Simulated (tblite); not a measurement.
# Run report: CoCl₂, frequency calculation

System: CoCl₂, multiplicity 4, SMILES [Cl][Co][Cl].
Method: GFN2-xTB harmonic vibrations, gas phase (tblite 0.8.0).

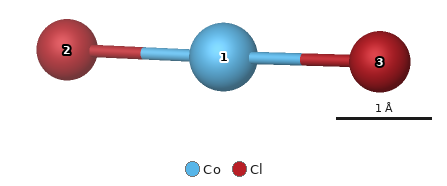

*The input geometry (ball-and-stick view, seen at a tilt; atoms are numbered from 1 in the order of the input). Sticks mark near contacts.*

Bond lengths as drawn: Cl–Co 1.95 Å.

### The input
```
{"job": {"kind": "ir", "xc": "GFN2-xTB", "basis": "xTB"}, "charge": 0, "multiplicity": 4}
Co     0.015669    -0.005612    -0.008276
Cl    -0.025528    -0.010352     1.938392
Cl     0.032811     0.010889    -1.955233
```

The first line tells a small driver script what to run in tblite; the rest is the geometry in Å.

Run as:
```bash
OMP_NUM_THREADS=1 python <driver script> task.json out
```

### Output
```
mode    cm-1     km/mol
  1      69.1      8.27
  2      69.1      8.34
  3     345.9      0.00
  4     474.8     62.82
ZPE 5.735  H(298)-E 20.189  G(298)-E -65.452 kJ/mol  S 287.24 J/(mol K)
```

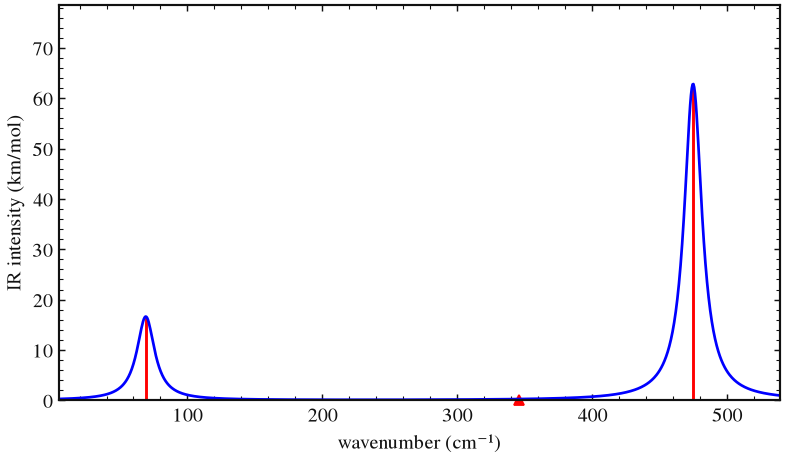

*Harmonic infrared spectrum, unscaled: sticks (degenerate modes added up, dark ones marked on the axis) with a Lorentzian envelope of 16 cm⁻¹ full width, scaled to the tallest stick.*

4 modes from 69 to 475 cm⁻¹, none imaginary. The strongest line is at 475 cm⁻¹ (63 km/mol). All modes, in cm⁻¹ (km/mol): 69 (8.3), 69 (8.3), 346 (0.0), 475 (63).

### Results in brief

- outcome: converged
- total energy: −346.7692 eV
- zero-point energy: 1.3710 kcal/mol
- hardware: 1 CPU thread, shared host
- peak memory: 0.18 GiB

Time and hardware: the GFN2-xTB harmonic vibrations run behind this (3 atoms in its input) needed 0.08 s of wall time on one thread of Arm Neoverse V1. The machine was shared, so the time is rough.
